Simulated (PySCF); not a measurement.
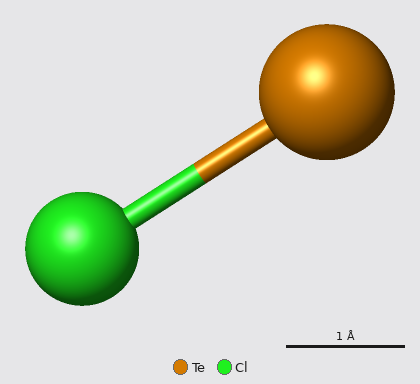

A diatomic species, drawn at its r2SCAN/3-21G (UKS) bond length. Charge 0, doublet. Singly occupied orbitals: π↑. Program: PySCF 2.14.0; non-relativistic.

Give the equilibrium distance, the harmonic wavenumber and the dissociation energy to ground-configuration atoms with B3LYP/3-21G (UKS); CCSD(T)/3-21G (UHF); HF/3-21G (UHF); M06-L/3-21G (UKS); PBE/3-21G (UKS); PBE0/3-21G (UKS); r2SCAN/3-21G (UKS); wB97X/3-21G (UKS).

The species is TeCl.

| level | r_e (Å) | ω_e (cm⁻¹) | D_e (eV) |
| --- | --- | --- | --- |
| B3LYP/3-21G (UKS) | 2.493 | 331 | 2.21 |
| CCSD(T)/3-21G (UHF) | 2.531 | 311 | 1.63 |
| HF/3-21G (UHF) | 2.484 | 335 | 0.63 |
| M06-L/3-21G (UKS) | 2.495 | 327 | 2.57 |
| PBE/3-21G (UKS) | 2.493 | 330 | 2.54 |
| PBE0/3-21G (UKS) | 2.469 | 344 | 2.21 |
| r2SCAN/3-21G (UKS) | 2.483 | 337 | 2.33 |
| wB97X/3-21G (UKS) | 2.458 | 352 | 2.15 |
